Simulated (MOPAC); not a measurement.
# Geometry relaxation of Si₂H₄F₂ (part 1 of 2)

System: Si₂H₄F₂.
Method: MNDO, closed shell (MOPAC 23.2.5).

The geometry comes from this level: PBE0-D4/def2-TZVP.

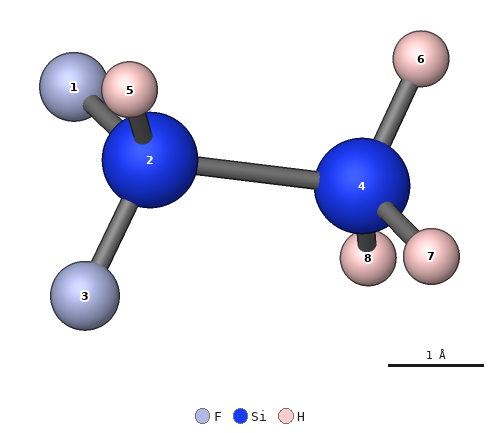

**Figure 1.** The structure as given in the input (ball-and-stick view, seen at a tilt; atoms are numbered from 1 in the order of the input). Bond lengths as drawn: F–Si 1.59 Å, H–Si 1.48 to 1.49 Å and Si–Si 2.34 Å.

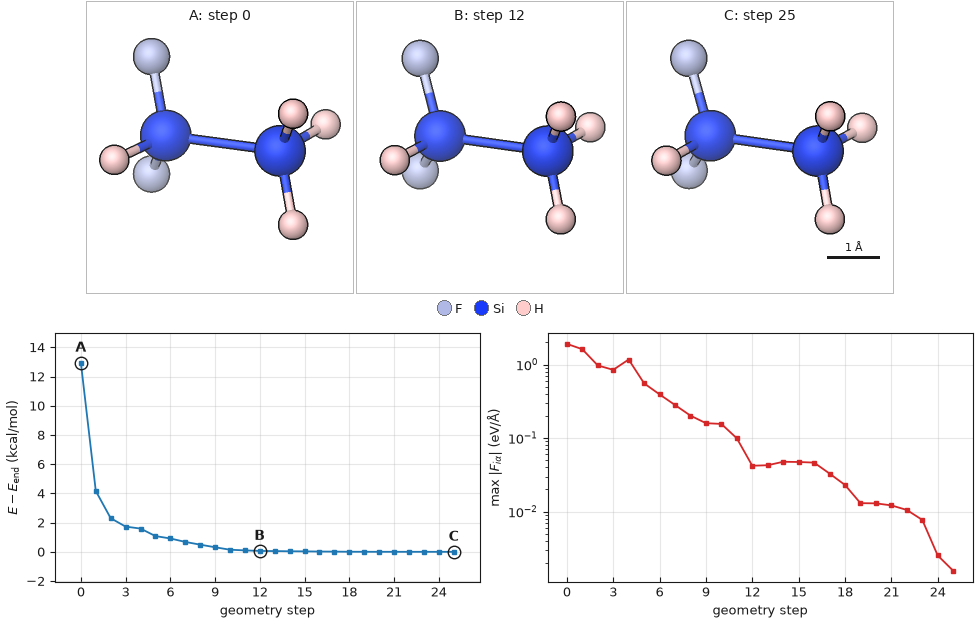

**Figure 2.** Frames of the relaxation (ball-and-stick view, seen at a tilt) above the curves, on which the letters mark them (steps are counted from 0).

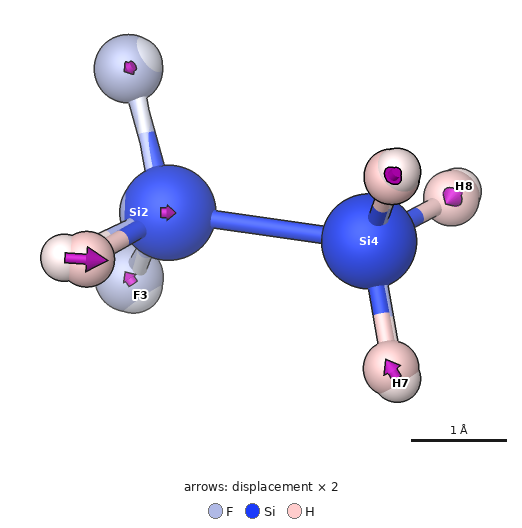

**Figure 3.** Start (faint) and end (solid) with the displacements as pink arrows, magnified 2 times (ball-and-stick view, seen at a tilt). The two geometries are laid on each other by the best rigid fit. Over 25 geometry steps the energy falls by 12.9 kcal/mol. Largest force component: 1.9 eV/Å at the start, 0.0016 eV/Å at the end. H5 moves most after the best rigid fit: 0.24 Å. Largest moves by element: H 0.24 Å, Si 0.09 Å, F 0.08 Å. Among the contacts that change: Si2–Si4 2.342 → 2.221 Å, Si4–H6 1.486 → 1.375 Å, Si2–H5 1.482 → 1.388 Å, F1–Si2 1.593 → 1.599 Å. Among the angles that change: F1–Si2–F3 107.0° → 100.4°, F1–Si2–Si4 109.5° → 115.4°, Si4–Si2–H5 115.9° → 110.2°. (Atoms are counted from 1 in the order of the input.)

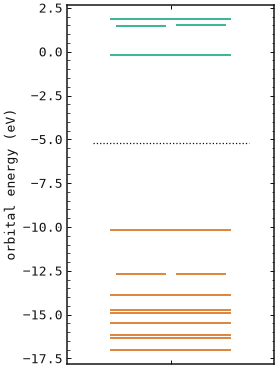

**Figure 4.** Orbital energies near the frontier; the dotted line parts filled from empty levels, and levels within 0.02 eV of each other stand side by side. Highest filled −10.18 eV, lowest empty −0.21 eV, 9.97 eV apart.

The input that produced these results follows, with the program's output.

Input (input.mop)
```
MNDO CYCLES=200 GNORM=0.1 DISP THREADS=1 AUX(PRECISION=6)


F      0.971900 +1    -1.046400 +1     1.729500 +1
Si     1.061800 +1    -0.320500 +1     0.314000 +1
F      1.618700 +1    -1.392500 +1    -0.725000 +1
Si    -1.075200 +1     0.372800 +1    -0.346900 +1
H      2.081000 +1     0.748800 +1     0.431800 +1
H     -1.595200 +1     1.352300 +1     0.642900 +1
H     -0.983200 +1     1.025300 +1    -1.679300 +1
H     -1.987700 +1    -0.796800 +1    -0.422700 +1
```

Command:
```bash
mopac input.mop
```

Log
```
MOPAC v23.2.5
MNDO CALCULATION RESULTS

 *  MNDO       - The MNDO Hamiltonian to be used
 *  THREADS=1  - MULTI-THREADING NOT USED
 *  CYCLES=    - DO A MAXIMUM OF 200 STEPS
 *  GNORM      - EXIT WHEN GRADIENT NORM DROPS BELOW 0.100
 *  AUX        - OUTPUT AUXILIARY INFORMATION
 *  DISP       - PRINT DISPERSION AND HYDROGEN BOND ENERGIES
MNDO CYCLES=200 GNORM=0.1 DISP THREADS=1 AUX(PRECISION=6)

   ATOM   CHEMICAL          X               Y               Z
  NUMBER   SYMBOL      (ANGSTROMS)     (ANGSTROMS)     (ANGSTROMS)

     1       F          0.97190000  *  -1.04640000  *   1.72950000  *
     2      Si          1.06180000  *  -0.32050000  *   0.31400000  *
     3       F          1.61870000  *  -1.39250000  *  -0.72500000  *
     4      Si         -1.07520000  *   0.37280000  *  -0.34690000  *
     5       H          2.08100000  *   0.74880000  *   0.43180000  *
     6       H         -1.59520000  *   1.35230000  *   0.64290000  *
     7       H         -0.98320000  *   1.02530000  *  -1.67930000  *
     8       H         -1.98770000  *  -0.79680000  *  -0.42270000  *

          CARTESIAN COORDINATES

    NO.       ATOM           X           Y           Z

     1         F          0.9719     -1.0464      1.7295
     2        Si          1.0618     -0.3205      0.3140
     3         F          1.6187     -1.3925     -0.7250
     4        Si         -1.0752      0.3728     -0.3469
     5         H          2.0810      0.7488      0.4318
     6         H         -1.5952      1.3523      0.6429
     7         H         -0.9832      1.0253     -1.6793
     8         H         -1.9877     -0.7968     -0.4227

           Empirical Formula: H4 F2 Si2  =     8 atoms

      MOLECULAR POINT GROUP   :   Cs

      RHF CALCULATION, NO. OF DOUBLY OCCUPIED LEVELS = 13

          Geometry optimization using EF

          DIAGONAL MATRIX USED AS START HESSIAN

 CYCLE:     1 TIME:   0.008 TIME LEFT:  2.00D  GRAD.:   100.319 HEAT: -158.3698
 CYCLE:     2 TIME:   0.000 TIME LEFT:  2.00D  GRAD.:    70.551 HEAT: -167.1493
 CYCLE:     3 TIME:   0.000 TIME LEFT:  2.00D  GRAD.:    43.163 HEAT: -169.0126
 CYCLE:     4 TIME:   0.000 TIME LEFT:  2.00D  GRAD.:    39.305 HEAT: -169.5872
 CYCLE:     5 TIME:   0.008 TIME LEFT:  2.00D  GRAD.:    42.894 HEAT: -169.7217
 CYCLE:     6 TIME:   0.000 TIME LEFT:  2.00D  GRAD.:    20.412 HEAT: -170.2359
 CYCLE:     7 TIME:   0.000 TIME LEFT:  2.00D  GRAD.:    20.397 HEAT: -170.3994
 CYCLE:     8 TIME:   0.000 TIME LEFT:  2.00D  GRAD.:    10.560 HEAT: -170.6354
 CYCLE:     9 TIME:   0.000 TIME LEFT:  2.00D  GRAD.:     9.674 HEAT: -170.8233
 CYCLE:    10 TIME:   0.000 TIME LEFT:  2.00D  GRAD.:     9.049 HEAT: -171.0009
 CYCLE:    11 TIME:   0.008 TIME LEFT:  2.00D  GRAD.:     6.017 HEAT: -171.1699
 CYCLE:    12 TIME:   0.000 TIME LEFT:  2.00D  GRAD.:     3.853 HEAT: -171.2152
 CYCLE:    13 TIME:   0.000 TIME LEFT:  2.00D  GRAD.:     2.418 HEAT: -171.2537
 CYCLE:    14 TIME:   0.000 TIME LEFT:  2.00D  GRAD.:     2.123 HEAT: -171.2624
 CYCLE:    15 TIME:   0.000 TIME LEFT:  2.00D  GRAD.:     1.980 HEAT: -171.2767
 CYCLE:    16 TIME:   0.000 TIME LEFT:  2.00D  GRAD.:     1.646 HEAT: -171.2819
 CYCLE:    17 TIME:   0.008 TIME LEFT:  2.00D  GRAD.:     1.971 HEAT: -171.2950
 CYCLE:    18 TIME:   0.000 TIME LEFT:  2.00D  GRAD.:     1.587 HEAT: -171.2998
 CYCLE:    19 TIME:   0.000 TIME LEFT:  2.00D  GRAD.:     1.147 HEAT: -171.3087
 CYCLE:    20 TIME:   0.000 TIME LEFT:  2.00D  GRAD.:     0.718 HEAT: -171.3108
 CYCLE:    21 TIME:   0.000 TIME LEFT:  2.00D  GRAD.:     0.568 HEAT: -171.3123
 CYCLE:    22 TIME:   0.000 TIME LEFT:  2.00D  GRAD.:     0.502 HEAT: -171.3127
 CYCLE:    23 TIME:   0.008 TIME LEFT:  2.00D  GRAD.:     0.441 HEAT: -171.3134
 CYCLE:    24 TIME:   0.000 TIME LEFT:  2.00D  GRAD.:     0.330 HEAT: -171.3137
 CYCLE:    25 TIME:   0.000 TIME LEFT:  2.00D  GRAD.:     0.130 HEAT: -171.3140
 CYCLE:    26 TIME:   0.000 TIME LEFT:  2.00D  GRAD.:     0.097 HEAT: -171.3141

     GRADIENT =  0.09690 IS LESS THAN CUTOFF =  0.10000

 -------------------------------------------------------------------------------
 MNDO CYCLES=200 GNORM=0.1 DISP THREADS=1 AUX(PRECISION=6)

     GEOMETRY OPTIMISED USING EIGENVECTOR FOLLOWING (EF).
     SCF FIELD WAS ACHIEVED

                              MNDO CALCULATION

          FINAL HEAT OF FORMATION =       -171.31407 KCAL/MOL =    -716.77806 KJ/MOL

          TOTAL ENERGY            =     -27538.36623 KCAL/MOL = ELECTRONIC ENERGY + CORE-CORE REPULSION
          ENERGY OF ATOMS         =      27367.05216 KCAL/MOL
                              SUM =       -171.31407 KCAL/MOL
          DISPERSION ENERGY       =          0.00000 KCAL/MOL
                              SUM =       -171.31407 KCAL/MOL = FINAL HEAT OF FORMATION

          TOTAL ENERGY            =      -1194.17658 EV
          ELECTRONIC ENERGY       =      -2669.99534 EV
          CORE-CORE REPULSION     =       1475.81876 EV
          COSMO AREA              =        125.57 SQUARE ANGSTROMS
          COSMO VOLUME            =        117.86 CUBIC ANGSTROMS

          GRADIENT NORM           =          0.09690          =       0.03426 PER ATOM
          IONIZATION POTENTIAL    =         10.179249 EV
          HOMO LUMO ENERGIES (EV) =        -10.179 -0.206
          NO. OF FILLED LEVELS    =         13
          MOLECULAR WEIGHT        =         98.1994         POINT GROUP:  Cs

          MOLECULAR DIMENSIONS (Angstroms)

            Atom       Atom       Distance
            H     6    F     3     4.34195
            H     7    F     1     3.94812
            H     5    H     8     3.61979

          SCF CALCULATIONS        =         30

          WALL-CLOCK TIME         =      0.055 SECONDS
          COMPUTATION TIME        =      0.049 SECONDS

   ATOM   CHEMICAL          X               Y               Z
  NUMBER   SYMBOL      (ANGSTROMS)     (ANGSTROMS)     (ANGSTROMS)

     1       F          1.02802706  *  -1.06786910  *   1.69530708  *
     2      Si          0.97225965  *  -0.31092766  *   0.28736737  *
     3       F          1.64527754  *  -1.41065096  *  -0.65916992  *
     4      Si         -1.04153423  *   0.38499555  *  -0.34020948  *
     5       H          1.84995756  *   0.76228479  *   0.36139609  *
     6       H         -1.52857312  *   1.27940072  *   0.58293849  *
     7       H         -0.95287610  *   1.01304299  *  -1.55973107  *
     8       H         -1.91772985  *  -0.66802163  *  -0.44398968  *

                             CARTESIAN COORDINATES

   1    F        1.028027061    -1.067869101     1.695307083
   2   Si        0.972259649    -0.310927656     0.287367370
   3    F        1.645277545    -1.410650960    -0.659169921
   4   Si       -1.041534228     0.384995546    -0.340209480
   5    H        1.849957557     0.762284787     0.361396090
   6    H       -1.528573117     1.279400715     0.582938489
   7    H       -0.952876102     1.013042995    -1.559731071
   8    H       -1.917729850    -0.668021629    -0.443989685

           Empirical Formula: H4 F2 Si2  =     8 atoms

      MOLECULAR POINT GROUP   :   Cs

                  EIGENVALUES
 -45.11949 -41.40993 -22.71201 -17.01629 -16.33961 -16.18527 -15.49778 -14.88479
 -14.74353 -13.85450 -12.67850 -12.66835 -10.17925  -0.20563   1.47617   1.49556
   1.85992   2.87344   3.00319   4.14605

              NET ATOMIC CHARGES AND DIPOLE CONTRIBUTIONS

  ATOM NO.   TYPE          CHARGE      No. of ELECS.   s-Pop       p-Pop
    1          F          -0.507511        7.5075     1.87129     5.63622
    2         Si           1.273282        2.7267     1.04457     1.68215
    3          F          -0.507473        7.5075     1.87128     5.63620
    4         Si           1.088990        2.9110     1.08193     1.82908
    5          H          -0.358095        1.3581     1.35809
    6          H          -0.330491        1.3305     1.33049
    7          H          -0.330506        1.3305     1.33051
    8          H          -0.328197        1.3282     1.32820
 DIPOLE           X         Y         Z       TOTAL
 POINT-CHG.    -2.238     2.257    -0.919     3.308
 HYBRID         0.557    -0.290     0.189     0.656
 SUM           -1.681     1.967    -0.730     2.688

          ATOMIC ORBITAL ELECTRON POPULATIONS

     Atom    s        px        py        pz
    1  F   1.87129   1.96843   1.90640   1.76139
    2 Si   1.04457   0.71525   0.52620   0.44069
    3  F   1.87128   1.92029   1.83982   1.87608
    4 Si   1.08193   0.66650   0.58404   0.57854
    5  H   1.35809
    6  H   1.33049
    7  H   1.33051
    8  H   1.32820

 *                    *
 * JOB ENDED NORMALLY *
 *                    *

 TOTAL JOB TIME:             0.05 SECONDS

 == MOPAC DONE ==
```

Trajectory as extended XYZ (Å, eV, eV/Å), 26 frames, from step=0 to step=25
```
8
Properties=species:S:1:pos:R:3:forces:R:3 step=0 energy=-6.86756
F     0.9719   -1.0464    1.7295    0.3266  -0.3420  -0.0904
Si    1.0618   -0.3205    0.3140   -0.4115   1.9125  -0.3821
F     1.6187   -1.3925   -0.7250    0.2154  -0.2824   0.3252
Si   -1.0752    0.3728   -0.3469   -0.6406   0.4105  -0.2265
H     2.0810    0.7488    0.4318   -1.1012  -1.1450  -0.1287
H    -1.5952    1.3523    0.6429    0.6290  -1.2732  -1.3214
H    -0.9832    1.0253   -1.6793   -0.1772  -0.8425   1.7383
H    -1.9877   -0.7968   -0.4227    1.1594   1.5621   0.0856
8
Properties=species:S:1:pos:R:3:forces:R:3 step=1 energy=-7.24828
F     0.9807   -1.0771    1.7254    0.2525   0.8394  -1.6163
Si    1.0565   -0.2670    0.2944   -0.5884  -1.3017   0.7022
F     1.6248   -1.4150   -0.7015   -0.2487   0.6997   0.7571
Si   -1.0846    0.3767   -0.3503    0.2370  -0.6972   0.6936
H     2.0592    0.7028    0.4254   -0.3285  -0.1784  -0.0603
H    -1.5814    1.3026    0.5524    0.0818  -0.2056  -0.1084
H    -0.9860    0.9929   -1.5522   -0.0161   0.0917  -0.3817
H    -1.9634   -0.7408   -0.4156    0.6105   0.7522   0.0137
8
Properties=species:S:1:pos:R:3:forces:R:3 step=2 energy=-7.32908
F     0.9836   -1.0620    1.6813    0.1298  -0.4451   0.7239
Si    1.0494   -0.2828    0.3075   -0.6956   0.5998  -0.9731
F     1.6222   -1.4062   -0.6801    0.0653  -0.0026   0.1060
Si   -1.0797    0.3721   -0.3416    0.5203  -0.4185   0.2587
H     2.0522    0.6934    0.4226   -0.3360  -0.1178  -0.0391
H    -1.5773    1.2946    0.5397   -0.0212   0.0037   0.1269
H    -0.9856    0.9916   -1.5533    0.0000   0.0085  -0.2196
H    -1.9517   -0.7178   -0.4163    0.3374   0.3719   0.0163
8
Properties=species:S:1:pos:R:3:forces:R:3 step=3 energy=-7.35400
F     0.9834   -1.0683    1.6869    0.0971   0.1672  -0.3126
Si    1.0361   -0.2796    0.2829   -0.6859   0.4760   0.8473
F     1.6225   -1.3988   -0.6656    0.3561  -0.6159  -0.5166
Si   -1.0674    0.3651   -0.3308    0.4219   0.1799  -0.2814
H     2.0452    0.6878    0.4231   -0.3772  -0.0645  -0.0982
H    -1.5762    1.2937    0.5420    0.0313  -0.0335   0.1110
H    -0.9842    0.9946   -1.5673   -0.0017  -0.1973   0.2223
H    -1.9421   -0.6992   -0.4191    0.1583   0.0880   0.0281
8
Properties=species:S:1:pos:R:3:forces:R:3 step=4 energy=-7.35983
F     0.9865   -1.0692    1.6861    0.0444   0.2270  -0.3019
Si    1.0145   -0.2616    0.2941    0.3260  -1.1705  -0.2441
F     1.6275   -1.4122   -0.6785   -0.3936   0.7218   0.5751
Si   -1.0522    0.3583   -0.3313    0.1148   0.6649  -0.1656
H     2.0338    0.6823    0.4167   -0.3059   0.0917  -0.0544
H    -1.5752    1.2922    0.5502    0.1547  -0.1940  -0.0614
H    -0.9838    0.9902   -1.5683    0.0350  -0.1990   0.2404
H    -1.9325   -0.6846   -0.4169    0.0246  -0.1419   0.0120
8
Properties=species:S:1:pos:R:3:forces:R:3 step=5 energy=-7.38213
F     0.9904   -1.0663    1.6828    0.0203   0.0120   0.0256
Si    1.0101   -0.2762    0.2906    0.1008  -0.1597  -0.0210
F     1.6266   -1.4026   -0.6684   -0.0553   0.0207   0.0121
Si   -1.0493    0.3666   -0.3392   -0.0304   0.1168   0.5551
H     2.0249    0.6840    0.4087   -0.3753   0.0301  -0.0535
H    -1.5738    1.2841    0.5590    0.1616  -0.1613  -0.0897
H    -0.9847    0.9795   -1.5437    0.0598   0.1495  -0.4181
H    -1.9302   -0.6887   -0.4115    0.1185  -0.0082  -0.0107
```
